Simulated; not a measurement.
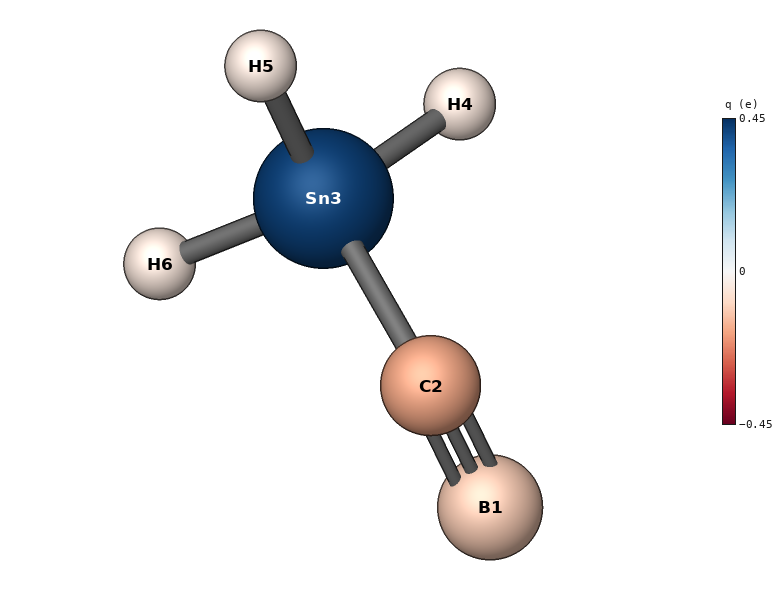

Atoms are coloured by their Mulliken charges. Computed geometry: PBE0-D4/def2-TZVP optimisation. No frequency run is at hand to confirm it as a minimum. Level of theory: RKS PBE0-D4/def2-TZVP, core potentials on Sn.

Give the Mulliken charges atom by atom.

| atom | value (e) |
| --- | --- |
| B1 | −0.11 |
| C2 | −0.17 |
| Sn3 | 0.42 |
| H4 | −0.05 |
| H5 | −0.04 |
| H6 | −0.05 |

Mulliken values depend strongly on the basis set and can even reverse the polarity of a bond.

Cost: the PBE0-D4/def2-TZVP relaxation behind this (6 atoms in its input) took 37 s on 2 threads of Arm Neoverse V2. The host was shared, and the program was a development build.
